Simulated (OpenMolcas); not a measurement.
# SOF2 (thionyl fluoride), step by step, part 2 of 2

OpenMolcas 26.06. The steps go on from the part before.

## (5) A geometry optimisation at CASSCF(4,4)/ANO-RCC-VDZP (DKH2, RICD fitting) (run 16)

File step16.input:

```
&gateway
 coord
 4
 bohr
 O      1.76198064     0.12585576    -1.92336325
 S     -0.28591556    -0.80540127    -0.46430571
 F     -2.12480805     1.51971775     0.00075589
 F      0.64874298    -0.84017224     2.38691307
 basis=ANO-RCC-VDZP
 group=NoSym
 ricd
>>> COPY $CurrDir/step2.RasOrb $Project.RasOrb
>>> EXPORT MOLCAS_MAXITER=40
>>> Do While

&seward

&rasscf
 fileorb=$Project.RasOrb
 spin=1
 nactel=4 0 0
 inactive=19
 ras2=4
 orblisting=Nothing
 orbappear=Compact

&slapaf
>>> EndDo
```

The run is started by

```sh
$ export MOLCAS_MEM=1860
$ pymolcas step16.input > step16.log
```

Log:

```text
--- Start Module: gateway ---

                                              &GATEWAY

                       available to each process: 1.9 GB of memory, 1 thread

++    Symmetry information:
      ---------------------

                    Character Table for C1

                             E
                    a        1  x, y, xy, Rz, z, xz, Ry, yz, Rx, I
--

++    Basis set information:
      ----------------------

      Basis set label: O.ANO-RCC...3S2P1D.

      Electronic valence basis set:
      ------------------
      Associated Effective Charge   8.000000 au
      Associated Actual Charge      8.000000 au
      Nuclear Model: Point charge

      Shell  nPrim  nBasis  Cartesian Spherical Contaminant
         s      14       3        X
         p       9       2        X
         d       4       1                 X

      Basis set label: S.ANO-RCC...4S3P1D.

      Electronic valence basis set:
      ------------------
      Associated Effective Charge  16.000000 au
      Associated Actual Charge     16.000000 au
      Nuclear Model: Point charge

      Shell  nPrim  nBasis  Cartesian Spherical Contaminant
         s      17       4        X
         p      12       3        X
         d       5       1                 X

      Basis set label: F.ANO-RCC...3S2P1D.

      Electronic valence basis set:
      ------------------
      Associated Effective Charge   9.000000 au
      Associated Actual Charge      9.000000 au
      Nuclear Model: Point charge

      Shell  nPrim  nBasis  Cartesian Spherical Contaminant
         s      14       3        X
         p       9       2        X
         d       4       1                 X
--

++    Molecular structure info:
      -------------------------

                    ************************************************
                    **** Cartesian Coordinates / bohr, angstrom ****
                    ************************************************

     Center  Label                x              y              z                     x              y              z
        1      O1               1.761981       0.125856      -1.923363              0.932400       0.066600      -1.017800
        2      S2              -0.285916      -0.805401      -0.464306             -0.151300      -0.426200      -0.245700
        3      F3              -2.124808       1.519718       0.000756             -1.124400       0.804200       0.000400
        4      F4               0.648743      -0.840172       2.386913              0.343300      -0.444600       1.263100

                    ***************************************
                    *    InterNuclear Distances / bohr    *
                    ***************************************

               1 O1            2 S2            3 F3            4 F4
    1 O1       0.000000
    2 S2       2.681411        0.000000
    3 F3       4.555460        3.000664        0.000000
    4 F4       4.555325        3.000707        4.353781        0.000000

                    *******************************************
                    *    InterNuclear Distances / angstrom    *
                    *******************************************

               1 O1            2 S2            3 F3            4 F4
    1 O1       0.000000
    2 S2       1.418942        0.000000
    3 F3       2.410645        1.587883        0.000000
    4 F4       2.410574        1.587906        2.303922        0.000000
--

            Nuclear Potential Energy            193.92951728 au

--- Stop Module: gateway /rc=_RC_ALL_IS_WELL_ ---
--- Module gateway spent 1 second ---

>>> COPY step2.RasOrb step16.RasOrb

>>> EXPORT MOLCAS_MAXITER = 40

--- Start Module: seward ---

                                              &SEWARD

                       available to each process: 1.9 GB of memory, 1 thread

               SEWARD will generate:
                  Multipole Moment integrals up to order  2
                  Kinetic Energy integrals
                  Nuclear Attraction integrals (point charge)
                  One-Electron Hamiltonian integrals
                  Velocity integrals
                  Relativistic Douglas-Kroll-Hess integrals:
                    - Parametrization         : EXP
                    - DKH order of Hamiltonian: 2
                    - DKH order of Properties : 0
                         - multipole moment operators
                         - electric potential operators
                         - contact operators
                  Orbital angular momentum around ( -0.1047  -0.1259  -0.0029 )
                  Velocity quadrupole around ( -0.1047  -0.1259  -0.0029 )
                  Atomic mean-field integrals
                  RI decomposed two-electron repulsion integrals stored Cholesky style
                   - acCD auxiliary basis
                   - CD Threshold:   1.00E-04

                   Integrals are discarded if absolute value <: 1.00E-14
                   Integral cutoff threshold is set to       <: 1.00E-16

            Nuclear Potential Energy            193.92951728 au

      Basis set specifications :
      Symmetry species         a
      Basis functions           60

--- Stop Module: seward /rc=_RC_ALL_IS_WELL_ ---
--- Module seward spent 2 seconds ---

--- Start Module: rasscf ---

                                              &RASSCF

                       available to each process: 1.9 GB of memory, 1 thread

      Header of the ONEINT file:
      --------------------------

      OrdInt status: non-squared

[... 9 lines left out ...]
      Nuclear repulsion energy =  193.92951728
[... 68 lines left out ...]
                                         RASSCF iterations: Energy and convergence statistics
[... 9 lines left out ...]
      Convergence after 40 iterations
[... 7 lines left out ...]
      Note: transformation to natural orbitals
[... 2 lines left out ...]
      printout of CI-coefficients larger than  0.05 for root  1
      energy=    -672.689553
      conf/sym  1111     Coeff  Weight
[... 6 lines left out ...]
      Natural orbitals and occupation numbers for root  1
[... 3 lines left out ...]
      *                                                    Final results                                                     *
[... 2 lines left out ...]
++    Final optimization conditions:
[... 3 lines left out ...]
      RASSCF energy for state  1                   -672.68955282
[... 9 lines left out ...]
      Final state energy(ies):
[... 2 lines left out ...]
::    RASSCF root number  1 Total energy:   -672.68955282
      Von Neumann Entropy (Root   1) =  0.22551
[... 28 lines left out ...]
      Dipole Moment (debye):
[... 54 lines left out ...]
      Natural orbitals for root   1 are written to the RASORB.1 file
      Spin density orbitals for root   1 are written to the SPDORB.1 file
[... 72 lines left out ...]
 Convergence test a la Schlegel.
 Convergence criterion on gradient/para.<=: 3.0E-04
 Convergence criterion on step/parameter<=: 3.0E-04
 Convergence criterion on energy change <=: 0.0E+00
[... 17 lines left out ...]
  force constant weighted redundant internal coordinates.
[... 16 lines left out ...]
Iter      Energy       Change     Norm      Max    Element    Max     Element     Final Energy Update Update   Index
[... 4 lines left out ...]
       +  Value      Threshold Converged? +  Value      Threshold Converged? +
[... 6 lines left out ...]
 Convergence not reached yet!
[... 73 lines left out ...]
Iter      Energy       Change     Norm      Max    Element    Max     Element     Final Energy Update Update   Index
[... 5 lines left out ...]
       +  Value      Threshold Converged? +  Value      Threshold Converged? +
[... 6 lines left out ...]
 Convergence not reached yet!
[... 54 lines left out ...]
Iter      Energy       Change     Norm      Max    Element    Max     Element     Final Energy Update Update   Index
[... 6 lines left out ...]
       +  Value      Threshold Converged? +  Value      Threshold Converged? +
[... 6 lines left out ...]
 Convergence not reached yet!
[... 54 lines left out ...]
Iter      Energy       Change     Norm      Max    Element    Max     Element     Final Energy Update Update   Index
[... 7 lines left out ...]
       +  Value      Threshold Converged? +  Value      Threshold Converged? +
[... 6 lines left out ...]
 Geometry is converged in   4 iterations to a Minimum Structure
[... 7 lines left out ...]
  Geometrical information of the final structure
[... 2 lines left out ...]
  NOTE: on convergence the final predicted structure will be printed here.
[... 3 lines left out ...]
 * Nuclear coordinates of the final structure / bohr     *
[... 8 lines left out ...]
 * Nuclear coordinates of the final structure / angstrom *
[... 80 lines left out ...]
      Nuclear repulsion energy =  193.39866357
[... 48 lines left out ...]
      RASSCF algorithm: LK RI/DF
      Maximum number of macro iterations       200
      Maximum number of SX iterations          100
      Threshold for RASSCF energy            1.000E-08
      Threshold for max MO rotation          1.000E-01
      Threshold for max BLB element          1.000E-04
      Level shift parameter                  5.000E-01
      Make Quasi-Newton update
--
      Starting CI array(s) will be read from file

      File JOBOLD not found -- use JOBIPH.
      The MO-coefficients are taken from the file:
      JOBIPH
      Title:(No title given)

      Total molecular charge    0.00

      ************************************************************************************************************************
      *                                            Wave function control section                                             *
      ************************************************************************************************************************

                                         RASSCF iterations: Energy and convergence statistics
                                         ----------------------------------------------------

          iter iter root      energy       change     param      element    value   shift minimum  type update hh:mm:ss
 Nr of preliminary CI iterations:   1
        1   1    6    1  -672.69021006    0.00E+00   5.37E-05   21  40 1  7.61E-05   0.00   0.00    SX    NO    0:00:00
        2   1    5    1  -672.69021011   -5.15E-08*  2.58E-05   19  23 1 -3.10E-05   0.00   0.00    SX    NO    0:00:00
        3   1    5    1  -672.69021011   -5.72E-09  -2.10E-05   19  23 1 -1.30E-05   0.00   0.00    SX    NO    0:00:00
        4   1    4    1  -672.69021011   -1.16E-09   1.47E-05   19  23 1 -6.41E-06   0.00   0.00    SX    NO    0:00:00
      Convergence after  4 iterations
        5   1    4    1  -672.69021011   -2.97E-10   1.47E-05   15  41 1  2.82E-06   0.00   0.00    SX    NO    0:00:00

      ************************************************************************************************************************
                                                      Wave function printout:
                       occupation of active orbitals, and spin coupling of open shells (u,d: Spin up or down)
      ************************************************************************************************************************

      Note: transformation to natural orbitals
      has been made, which may change the order of the CSFs.

      printout of CI-coefficients larger than  0.05 for root  1
      energy=    -672.690210
      conf/sym  1111     Coeff  Weight
             1  2200   0.98424 0.96873
             8  2002  -0.07996 0.00639
            10  udud   0.07909 0.00626
            12  0220  -0.10824 0.01172
            15  uudd  -0.07781 0.00605

      Natural orbitals and occupation numbers for root  1
      sym 1:   1.962896   1.973820   0.036906   0.026379

      ************************************************************************************************************************
      *                                                    Final results                                                     *
      ************************************************************************************************************************

++    Final optimization conditions:
      ------------------------------

      Average CI energy                            -672.69021011
      RASSCF energy for state  1                   -672.69021011
      Super-CI energy                                -0.00000000
      RASSCF energy change                           -0.00000000
      Max change in MO coefficients               1.379E-05
      Max non-diagonal density matrix element     1.474E-05
      Maximum BLB matrix element                  2.824E-06
      (orbital pair  15,  41 in symmetry   1)
      Norm of electronic gradient            1.148E-05
--

      Final state energy(ies):
      ------------------------

::    RASSCF root number  1 Total energy:   -672.69021011
      Von Neumann Entropy (Root   1) =  0.23393

      Mulliken population analysis for root number:  1
      -----------------------------------------------

++    Molecular charges:
      ------------------

      Mulliken charges per centre
      ---------------------------

                O1      S2      F3      F4
      Total    8.3824 14.9646  9.3265  9.3265

      N-E     -0.3824  1.0354 -0.3265 -0.3265

      Total electronic charge=   42.000000

      Total            charge=   -0.000000
--

      Expectation values of various properties for root number:  1
      -----------------------------------------------------------

++    Molecular properties:
      ---------------------

      Charge (e):
                      =   -0.0000
      Dipole Moment (debye):
      Origin of the operator (angstrom)=   -0.0548   -0.0661   -0.0016
                   X= -1.0154E+00               Y= -1.5884E+00               Z= -3.9072E-01           Total=  1.9253E+00
      Quadrupole Moment (debye*angstrom):
      Origin of the operator (angstrom)=   -0.0548   -0.0661   -0.0016
                  XX= -2.9569E+01              XY=  6.4718E-01              XZ=  1.2155E+00              YY= -2.7679E+01
                  YZ=  6.2777E-01              ZZ= -2.9866E+01
      In traceless form (debye*angstrom)
                  XX= -7.9679E-01              XY=  9.7078E-01              XZ=  1.8233E+00              YY=  2.0389E+00
                  YZ=  9.4165E-01              ZZ= -1.2421E+00
--

      LoProp population analysis for root number:  1
      -----------------------------------------------

++    LoProp analysis:
      ----------------

++    Static properties:
      ------------------

      LoProp Charges per center

                   O1       S2       F3       F4
      Nuclear      8.0000  16.0000   9.0000   9.0000
      Electronic  -8.6876 -14.3896  -9.4614  -9.4614

      Total       -0.6876   1.6104  -0.4614  -0.4614
--

      Natural Bond Order analysis for root number:  1

++    Natural Bond Order analysis
      ---------------------------
      Based on LoProp computed density
      -------------------------------------------------------------------------------------
      Atom A       Atom B       Bond Order
      -------------------------------------------------------------------------------------
      NBO located      0.998 non-bonded electrons on atom O1
      NBO located      0.991 non-bonded electrons on atom S2
      NBO located      1.000 non-bonded electrons on atom S2
      NBO located      0.999 non-bonded electrons on atom S2
      NBO located      0.998 non-bonded electrons on atom S2
      NBO located      0.999 non-bonded electrons on atom S2
      NBO located      1.000 non-bonded electrons on atom F3
      NBO located      0.985 non-bonded electrons on atom F3
      NBO located      1.000 non-bonded electrons on atom F4
      NBO located      1.003 non-bonded electrons on atom F4
      NBO located      0.976 non-bonded electrons on atom F4
      The remaining   10.630 electrons are to be considered as diffuse
--

--

      Average orbitals are written to the RASORB file
      Natural orbitals for root   1 are written to the RASORB.1 file
      Spin density orbitals for root   1 are written to the SPDORB.1 file

--- Stop Module: last_energy /rc=_RC_ALL_IS_WELL_ ---
--- Module last_energy spent 3 seconds ---

>>> END DO

.##################.
.# Happy landing! #.
.##################.

    Timing: Wall=39.94 User=37.25 System=2.60
```

Run time: 41 s. Hardware: 1 thread of Intel Xeon Platinum 8259CL at 2.50GHz (Skylake/Cascade Lake), shared host; peak memory 0.084 GiB.

Step by step:

```csv
step,energy from the first frame kept (eV),largest force (eV/Å)
0,0.0000,0.9581
1,-0.0163,0.3027
2,-0.0179,0.0318
3,-0.0179,0.0154
```

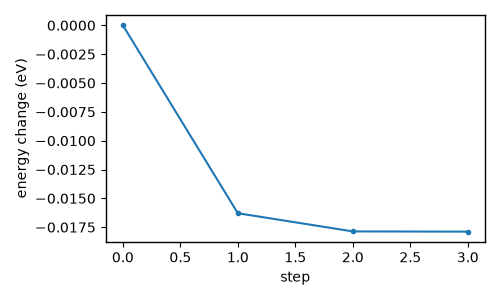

Energy along the run.

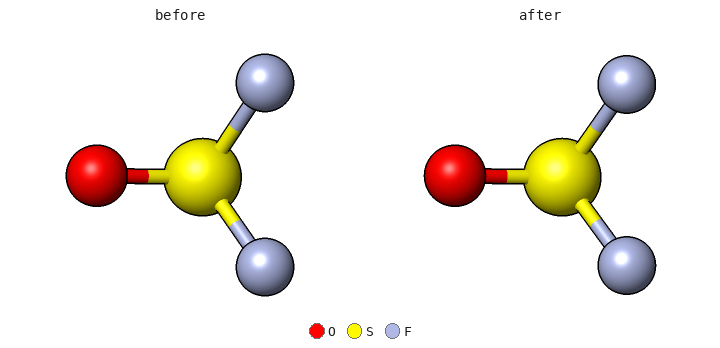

Before and after, at one scale.

After the run. Bond lengths: O1–S2 1.432 Å, S2–F3 1.588 Å, S2–F4 1.588 Å. Angles: O1–S2–F3 107.9°, O1–S2–F4 107.9°, F3–S2–F4 91.0°.

## (6) The series

```csv
run,level,starting guess,task,partner,energy (Eh),dipole moment (D) of the reference,wall time
1,"HF/ANO-RCC-VDZP (DKH2, RICD fitting)",–,energy,base,-672.631792,2.16,5.4 s
2,"CASSCF(4,4)/ANO-RCC-VDZP (DKH2, RICD fitting, 3 states averaged)",orbitals of step 1,excited,base,-672.647904,1.80,7.5 s
3,"CASSCF(4,4)/ANO-RCC-VDZP (DKH2, RICD fitting, root 3, 3 states averaged)",orbitals of step 2,gradient,base,-672.343248,–,12 s
4,"MC-PDFT[tLSDA](4,4)/ANO-RCC-VDZP (DKH2, RICD fitting, 3 states averaged)",orbitals of step 2,excited,base,-672.157193,–,7.2 s
5,"CASPT2[IPEA 0](4,4)/ANO-RCC-VDZP (DKH2, RICD fitting, ipea shift 0 Eh, pt2 variant XDW, 3 states averaged, weight exponent 10)",orbitals of step 2,excited,base,-673.349835,1.80,11 s
6,"MC-PDFT[trevPBE](4,4)/ANO-RCC-VDZP (DKH2, RICD fitting, 3 states averaged)",orbitals of step 2,excited,base,-674.323181,1.80,7.8 s
7,"SC-NEVPT2(4,4)/ANO-RCC-VDZP (DKH2, RICD fitting, pt2 variant QD-SC-NEVPT2, 3 states averaged)",orbitals of step 2,excited,base,-673.347061,1.80,7.5 s
8,"CASPT2(4,4)/ANO-RCC-VDZP (DKH2, RICD fitting, ipea shift 0.25 Eh, pt2 variant MS, 3 states averaged)",orbitals of step 2,excited,base,-673.348381,1.80,8.7 s
9,"CASPT2[IPEA 0.15](4,4)/ANO-RCC-VDZP (DKH2, RICD fitting, ipea shift 0.15 Eh, pt2 variant SS)",orbitals of step 2,energy,triplet,-673.143304,1.38,9.6 s
10,"CASSCF(4,4)/ANO-RCC-VDZP (DKH2, RICD fitting, 3 states averaged, second multiplicity 3, second roots 2)",orbitals of step 2,spin-orbit,base,-672.647903,–,10 s
11,"RASSCF(4,6)/ANO-RCC-VDZP (DKH2, RICD fitting, 3 states averaged)",orbitals of step 2,excited,base,not converged,–,44 s
12,"CASPT2[IPEA 0](4,4)/ANO-RCC-VDZP (DKH2, RICD fitting, ipea shift 0 Eh, pt2 variant RMS, real shift 0.1 Eh, 3 states averaged)",orbitals of step 2,excited,base,-673.349185,1.80,9 s
13,"CASSCF(4,4)/ANO-RCC-VDZP (DKH2, RICD fitting, 3 states averaged)",orbitals of step 2,excited,base,-672.647903,1.80,6.9 s
14,"MC-PDFT[ftPBE](4,4)/ANO-RCC-VDZP (DKH2, RICD fitting)",orbitals of step 2,energy,rattled,-674.223368,1.91,9.3 s
15,"CASSCF(4,4)/ANO-RCC-VDZP (DKH2, RICD fitting, root 2, 3 states averaged)",orbitals of step 2,optimise,base,-672.468280,–,87 s
16,"CASSCF(4,4)/ANO-RCC-VDZP (DKH2, RICD fitting)",orbitals of step 2,optimise,base,-672.690210,1.93,41 s
```

## (7) Summary of results

What follows sums up all 2 parts.

| quantity | value |
| --- | --- |
| run 16, CASSCF(4,4)/ANO-RCC-VDZP: total energy at the end | -672.69021 Eh |
| run 16, CASSCF(4,4)/ANO-RCC-VDZP: dipole moment (CASSCF density) | 1.93 D |

All runs together took 4.7 min, the longest 87 s. 1 of the 16 runs did not end normally.
